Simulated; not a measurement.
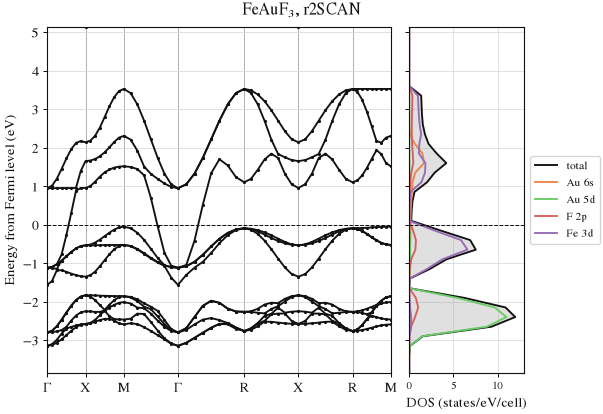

(Drawn from a calculation with the program.)

Band structure and density of states. Energies are counted from the Fermi level. The path runs straight from each named point to the next. The partial curves are projected on Löwdin-orthogonalised atomic shells.

Input of the run:

```
crystal:
  lattice:
    - [3.775205, 0.0, 0.0]
    - [0.0, 3.775205, 0.0]
    - [0.0, 0.0, 3.775205]
  atoms:
    - { symbol: Fe, position: [0.5, 0.5, 0.5] }
    - { symbol: Au, position: [0.0, 0.0, 0.0] }
    - { symbol: F, position: [0.5, 0.5, 0.0] }
    - { symbol: F, position: [0.0, 0.5, 0.5] }
    - { symbol: F, position: [0.5, 0.0, 0.5] }
  symmetry: { tolerance: 0.0003 }
kpoints:
  mp_grid: { grid: [9, 9, 9], shift: [0, 0, 0] }
  band_path:
    path:
      - [0.0, 0.0, 0.0]
      - [0.0, 0.5, 0.0]
      - [0.5, 0.5, 0.0]
      - [0.0, 0.0, 0.0]
      - [0.5, 0.5, 0.5]
      - [0.0, 0.5, 0.0]
      - [0.5, 0.5, 0.5]
      - [0.5, 0.5, 0.0]
    npoints: 8
magnetization:
  spin_polarized: false
scf:
  occupations: { method: fermi_dirac }
  lower_state_search: "off"
  max_iter: 200
hamiltonian:
  pseudopotentials: { kind: paw }
  xc: r2scan
basis:
  ecutwfc: 500
  fft_grid_basis: typed
output:
  forces: true
  stress: true
  eigenvalues: true
  bader: true
  populations: true
  elf: true
  write_potential: true
  volumetric_format: npy
  dos:
    e_range: [-12, 8]
    de: 0.05
    projected: { site_lists: { Au: [Au], F: [F], Fe: [Fe] } }
checkpoint:
  read: saved_state
```

Q: Is there a gap at the Fermi level?

A: A metal: 1 band crosses the Fermi level along this path.

Q: Which levels at M lie nearest to the Fermi level?

A: At M the nearest levels lie 0.05 eV below and 1.52 eV above the Fermi level.

The run has no spin polarisation, so a magnetic state may lie lower. The structure was built from a prototype or by substitution, so it need not be a known phase. The cell is at 16 GPa in this functional. Spin-orbit coupling is left out, which matters for Au.

Cost: the run behind this (5 atoms in its input) took 88 s of wall time on one thread (processor not recorded). The program was a development build.
